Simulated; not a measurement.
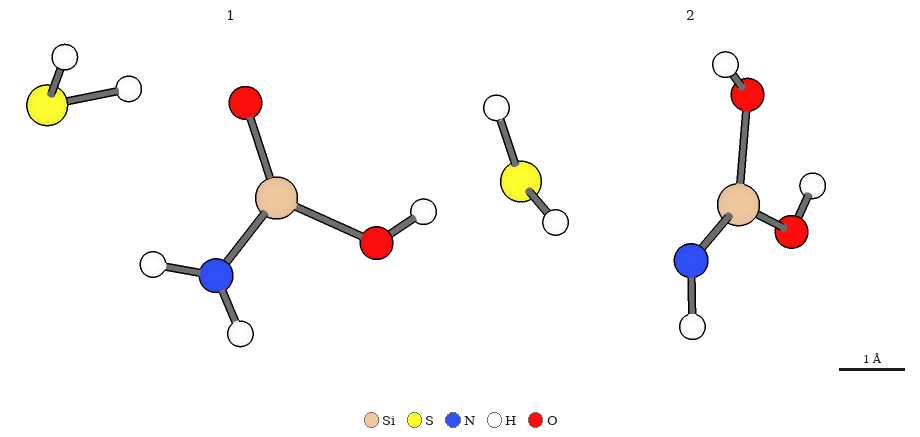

Two geometries of SiNH5SO2, drawn at one scale. One is the start of a relaxation, the other its converged end. A ball-and-stick model, seen at a tilt.

The calculation used RKS BLYP/6-31G. (no spin polarisation; force threshold 0.03 eV/Å; at most 50 steps)

Which of the two is the end point?

Answer. Structure 1 is the relaxed one. The run was meant to prepare an end point of a later path (reaction) calculation, from a guessed geometry; whether the relaxed structure still is that end point isn't judged here. After 26 accepted moves (27 points after the start) the energy has fallen by 120.1 kJ/mol. Largest force component: 0.56 eV/Å at the start, 0.026 eV/Å at the end. The line search rejected the trial step at point 24 of the run, counted from 0. An H atom moves most after the best rigid fit: 2.54 Å. Largest moves by element: H 2.54 Å, S 1.45 Å, O 1.19 Å, N 0.88 Å, Si 0.42 Å. Near-neighbour distances that change, for instance: H–S 3.977 → 1.422 Å, H–S 1.379 → 3.007 Å, H–N 2.317 → 1.021 Å, H–O 0.984 → 1.884 Å. New bonds form, among them: H–N (2.32 → 1.02 Å), H–S (3.98 → 1.42 Å). Bonds break, among them: H–O (0.98 → 1.88 Å), H–S (1.38 → 3.01 Å). Among the angles between lasting bonds that change: N–Si–O 134.2° → 104.7°, O–Si–O 104.9° → 127.7°, N–Si–O 120.7° → 127.5°. Cost: 2.6 min on 1 thread of AMD EPYC 7R43 64-Core Processor (Zen 3) (shared host), peak memory 0.17 GiB.

Limits of the set-up: the start holds two separate molecules, 2.3 Å apart at their closest, whose relative position is a soft coordinate and is computed without a dispersion correction; the basis has no polarisation functions, which atoms past neon need.
